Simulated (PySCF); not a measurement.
# CH4BFO2 (SMILES COB(O)F) at 5 levels

Wanted: a comparison of 5 runs (HF/STO-3G, HF/3-21G, HF/def2-SVP, BP86/6-31G, TPSSh/def2-TZVP) of CH4BFO2. Input form: a Python script.

Program for the calculation: PySCF 2.14.0.

### Step 1. The molecule

The species is CH4BFO2 (9 atoms), meant as a singlet with charge 0. SMILES: `COB(O)F`. Geometry: relaxed at PBE0-D4/def2-TZVP. This is one conformer, not always the lowest.

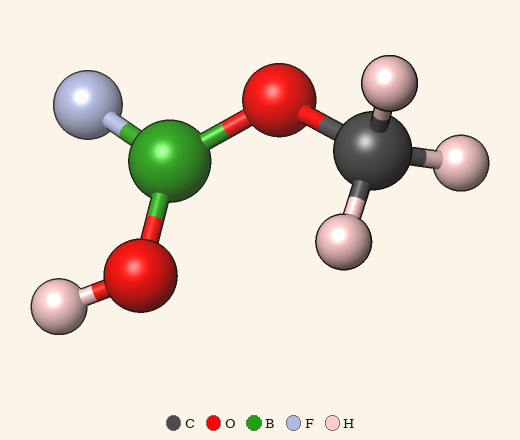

Viewed from a chosen angle; carbon dark grey, oxygen red, boron green, fluorine light blue, hydrogen pink.

### Step 2. Energy and forces at HF/STO-3G (run 1)

File start.xyz:

```xyz
9

C     -0.649300     0.491300    -1.085900
O     -0.487000     0.689600     0.304600
B      0.320400    -0.085100     1.049500
O      1.040400    -1.114300     0.524700
F      0.401500     0.187700     2.355300
H     -1.701500     0.285200    -1.291400
H     -0.040700    -0.337700    -1.451200
H     -0.363100     1.407000    -1.606600
H      1.567700    -1.570100     1.184000
```

File calc.py:

```python
# COB(O)F
import pyscf.grad
from pyscf import gto, scf

mol = gto.M(
    atom='start.xyz',
    basis='sto-3g',
    max_memory=1860,
    verbose=3,
)

calc0 = scf.RHF(mol)
calc0.conv_tol = 1e-10
calc0.kernel()
if not calc0.converged:
    calc0 = calc0.newton().run(calc0.mo_coeff, calc0.mo_occ)

etot = calc0.e_tot
print('E = %.10f Eh' % etot)
grad = calc0.Gradients().kernel()
dip = calc0.dip_moment()
pop, q = calc0.mulliken_pop()
```

On the command line:

```
OMP_NUM_THREADS=1 python calc.py
```

The program printed:

```text
converged SCF energy = -309.990689455424
E = -309.9906894554 Eh
--------------- RHF gradients ---------------
         x                y                z
0 C    -0.0028584591     0.0038439952     0.0008737067
1 O     0.0038357046    -0.0076321507    -0.0102246421
2 B    -0.0071433363     0.0019746119    -0.0238062379
3 O     0.0160150931    -0.0120516033     0.0263454611
4 F     0.0015218511     0.0029181327     0.0167912966
5 H     0.0017666753     0.0008767724     0.0034092420
6 H     0.0003128185     0.0006771945     0.0037385948
7 H    -0.0001834457    -0.0008112165     0.0038938396
8 H    -0.0132669014     0.0102042639    -0.0210212607
----------------------------------------------
Dipole moment(X, Y, Z, Debye):  0.62141, -0.94133, -0.64409
 ** Mulliken pop  **
pop of  0 C 1s            1.99229
pop of  0 C 2s            1.17739
pop of  0 C 2px           1.04123
pop of  0 C 2py           1.03994
pop of  0 C 2pz           0.80006
pop of  1 O 1s            1.99708
pop of  1 O 2s            1.77410
pop of  1 O 2px           1.68150
pop of  1 O 2py           1.70254
pop of  1 O 2pz           1.19198
pop of  2 B 1s            1.99130
pop of  2 B 2s            0.71830
pop of  2 B 2px           0.55593
pop of  2 B 2py           0.56594
pop of  2 B 2pz           0.56338
pop of  3 O 1s            1.99722
pop of  3 O 2s            1.79752
pop of  3 O 2px           1.54534
pop of  3 O 2py           1.48978
pop of  3 O 2pz           1.57304
pop of  4 F 1s            1.99871
pop of  4 F 2s            1.93073
pop of  4 F 2px           1.88703
pop of  4 F 2py           1.88732
pop of  4 F 2pz           1.52814
pop of  5 H 1s            0.93063
pop of  6 H 1s            0.92303
pop of  7 H 1s            0.93049
pop of  8 H 1s            0.78806
 ** Mulliken atomic charges  **
charge of    0C =     -0.05092
charge of    1O =     -0.34721
charge of    2B =      0.60516
charge of    3O =     -0.40288
charge of    4F =     -0.23194
charge of    5H =      0.06937
charge of    6H =      0.07697
charge of    7H =      0.06951
charge of    8H =      0.21194
```

Run time: 1.3 s. Hardware: 1 thread of Intel Xeon Platinum 8488C (Sapphire Rapids), shared host; peak memory 0.12 GiB.

### Step 3. Energy and forces at HF/3-21G (run 2)

File mol.xyz:

```xyz
9
CH4BFO2
C     -0.649300     0.491300    -1.085900
O     -0.487000     0.689600     0.304600
B      0.320400    -0.085100     1.049500
O      1.040400    -1.114300     0.524700
F      0.401500     0.187700     2.355300
H     -1.701500     0.285200    -1.291400
H     -0.040700    -0.337700    -1.451200
H     -0.363100     1.407000    -1.606600
H      1.567700    -1.570100     1.184000
```

File run.py:

```python
# COB(O)F
from pyscf import gto

mol = gto.M(
    atom='mol.xyz',
    verbose=4,
    max_memory=1860,
    spin=0,
    charge=0,
    basis='3-21g',
)

mf = mol.RHF()
mf.conv_tol = 1e-10
mf.kernel()
if not mf.converged:
    mf = mf.newton().run(mf.mo_coeff, mf.mo_occ)

e_tot = mf.e_tot
print('Final energy', e_tot)
grad = mf.nuc_grad_method().kernel()
mf.analyze()
```

On the command line:

```
OMP_NUM_THREADS=1 python run.py
```

The program printed:

```text
PySCF version 2.14.0

[... 63 lines left out ...]
converged SCF energy = -312.503735068967
[... 17 lines left out ...]
Two-electron Coulomb Energy =          327.668172322596149
[... 7 lines left out ...]
MO #5   energy= -7.67394388514764  occ= 2
[... 5 lines left out ...]
MO #11  energy= -0.736053229174235 occ= 2
[... 5 lines left out ...]
MO #17  energy= -0.556064929372323 occ= 2
[... 5 lines left out ...]
MO #23  energy= 0.301192429869878  occ= 0
[... 5 lines left out ...]
MO #29  energy= 0.521807202125435  occ= 0
[... 5 lines left out ...]
MO #35  energy= 0.984970931926123  occ= 0
[... 5 lines left out ...]
MO #41  energy= 1.79442468514048   occ= 0
[... 5 lines left out ...]
MO #47  energy= 2.34096627962178   occ= 0
[... 5 lines left out ...]
MO #53  energy= 4.1311076612647    occ= 0
[... 26 lines left out ...]
pop of  2 B 3px           0.01326
pop of  2 B 3py           0.02060
pop of  2 B 3pz           0.03020
pop of  3 O 1s            1.99980
pop of  3 O 2s            1.56877
pop of  3 O 3s            0.00198
pop of  3 O 2px           1.63565
pop of  3 O 2py           1.60737
pop of  3 O 2pz           1.70011
pop of  3 O 3px           0.00156
pop of  3 O 3py           0.00155
pop of  3 O 3pz           0.00132
pop of  4 F 1s            1.99984
pop of  4 F 2s            1.77717
pop of  4 F 3s            0.00233
pop of  4 F 2px           1.89938
pop of  4 F 2py           1.89847
pop of  4 F 2pz           1.73899
pop of  4 F 3px           0.00066
pop of  4 F 3py           0.00074
pop of  4 F 3pz           0.00069
pop of  5 H 1s            0.89216
pop of  5 H 2s            0.01070
pop of  6 H 1s            0.88596
pop of  6 H 2s            0.01151
pop of  7 H 1s            0.89187
pop of  7 H 2s            0.01072
pop of  8 H 1s            0.66294
pop of  8 H 2s            0.01167
 ** Mulliken atomic charges  **
charge of    0C =     -0.02088
charge of    1O =     -0.44579
charge of    2B =      0.68059
charge of    3O =     -0.51812
charge of    4F =     -0.31826
charge of    5H =      0.09714
charge of    6H =      0.10253
charge of    7H =      0.09741
charge of    8H =      0.32538
Dipole moment(X, Y, Z, Debye):  0.92093, -1.52265, -1.40287
```

It took 1.5 s on 1 thread of Intel Xeon Platinum 8488C (Sapphire Rapids), shared host; peak memory 0.13 GiB.

Runs 3 to 4 aren't shown in full; the table further down has their settings and results.

### Step 4. Energy and forces at TPSSh/def2-TZVP (run 5)

File job.py:

```python
import pyscf.grad
from pyscf import gto, dft

mol = gto.Mole()
mol.atom = '''
C     -0.649300     0.491300    -1.085900
O     -0.487000     0.689600     0.304600
B      0.320400    -0.085100     1.049500
O      1.040400    -1.114300     0.524700
F      0.401500     0.187700     2.355300
H     -1.701500     0.285200    -1.291400
H     -0.040700    -0.337700    -1.451200
H     -0.363100     1.407000    -1.606600
H      1.567700    -1.570100     1.184000
'''
mol.verbose = 4
mol.max_memory = 1860
mol.basis = 'def2-tzvp'
mol.charge = 0
mol.build()

mf = dft.RKS(mol, xc='tpssh')
mf.conv_tol = 1e-10
mf.grids.level = 5
mf.kernel()
if not mf.converged:
    mf = mf.newton().run(mf.mo_coeff, mf.mo_occ)

e_final = mf.e_tot
print('E = %.10f Eh' % e_final)
grad = mf.Gradients().kernel()
mf.analyze()
```

On the command line:

```
OMP_NUM_THREADS=1 python job.py
```

The program printed:

```text
PySCF version 2.14.0

[... 103 lines left out ...]
MO #3   energy= -19.0677278283315  occ= 2
[... 15 lines left out ...]
MO #19  energy= -0.317899193378221 occ= 2
[... 15 lines left out ...]
MO #35  energy= 0.323563633651002  occ= 0
[... 15 lines left out ...]
MO #51  energy= 0.665748325320898  occ= 0
[... 15 lines left out ...]
MO #67  energy= 1.2520795366282    occ= 0
[... 15 lines left out ...]
MO #83  energy= 1.83478586521408   occ= 0
[... 15 lines left out ...]
MO #99  energy= 2.35152912304987   occ= 0
[... 15 lines left out ...]
MO #115 energy= 2.95368519691542   occ= 0
[... 15 lines left out ...]
MO #131 energy= 3.95708066004242   occ= 0
[... 15 lines left out ...]
MO #147 energy= 5.7538864934953    occ= 0
[... 15 lines left out ...]
MO #163 energy= 7.08935944520811   occ= 0
[... 15 lines left out ...]
MO #179 energy= 57.2706004969048   occ= 0
[... 152 lines left out ...]
pop of  4 F 4f-1          0.00010
pop of  4 F 4f+0          0.00023
pop of  4 F 4f+1          0.00006
pop of  4 F 4f+2          0.00001
pop of  4 F 4f+3          0.00000
pop of  5 H 1s            0.87495
pop of  5 H 2s            0.00577
pop of  5 H 3s            0.00283
pop of  5 H 2px           0.00077
pop of  5 H 2py           0.00007
pop of  5 H 2pz           0.00014
pop of  6 H 1s            0.87670
pop of  6 H 2s            0.00568
pop of  6 H 3s            0.00292
pop of  6 H 2px           0.00034
pop of  6 H 2py           0.00055
pop of  6 H 2pz           0.00025
pop of  7 H 1s            0.87467
pop of  7 H 2s            0.00578
pop of  7 H 3s            0.00284
pop of  7 H 2px           0.00009
pop of  7 H 2py           0.00063
pop of  7 H 2pz           0.00025
pop of  8 H 1s            0.62028
pop of  8 H 2s            0.00829
pop of  8 H 3s            0.00655
pop of  8 H 2px           0.00113
pop of  8 H 2py           0.00104
pop of  8 H 2pz           0.00101
 ** Mulliken atomic charges  **
charge of    0C =     -0.09948
charge of    1O =     -0.39179
charge of    2B =      0.64929
charge of    3O =     -0.54195
charge of    4F =     -0.32253
charge of    5H =      0.11547
charge of    6H =      0.11356
charge of    7H =      0.11574
charge of    8H =      0.36170
Dipole moment(X, Y, Z, Debye):  0.61182, -1.08391, -1.18367
```

Run time: 2.5 min. Hardware: 1 thread of Intel Xeon Platinum 8488C (Sapphire Rapids), shared host; peak memory 2.5 GiB.

### Step 5. Overview of the runs

```csv
run,level,integration grid,energy (Eh),dipole moment (D),HOMO energy (eV),LUMO energy (eV),wall time
1,HF/STO-3G,–,-309.990689,1.30,-9.69,10.46,1.3 s
2,HF/3-21G,–,-312.503735,2.27,-12.49,6.74,1.5 s
3,HF/def2-SVP,–,-313.973730,2.04,-12.81,4.68,5.1 s
4,BP86/6-31G,5,-315.702401,2.04,-7.01,0.95,16 s
5,TPSSh/def2-TZVP,5,-315.948549,1.72,-7.93,0.40,2.5 min
```

### Step 6. Results

| quantity | value |
| --- | --- |
| run 5: total energy | -315.94855 Eh |
| run 5: dipole moment | 1.72 D |
| run 5: HOMO energy | -7.93 eV |
| run 5: LUMO energy | 0.40 eV |
| run 5: HOMO–LUMO gap | 8.34 eV |
| run 5: largest force on an atom | 0.488 eV/Å |

The dipole moment (its size) runs from 1.30 D (HF/STO-3G) to 2.27 D (HF/3-21G). The HOMO–LUMO gap runs from 7.96 eV (BP86/6-31G) to 20.15 eV (HF/STO-3G). The two ends differ in method and basis. Totals of different functionals can't be ranked against each other. In run 1 the basis is minimal, so the values are rough. All runs together took 2.9 min, the longest 2.5 min.
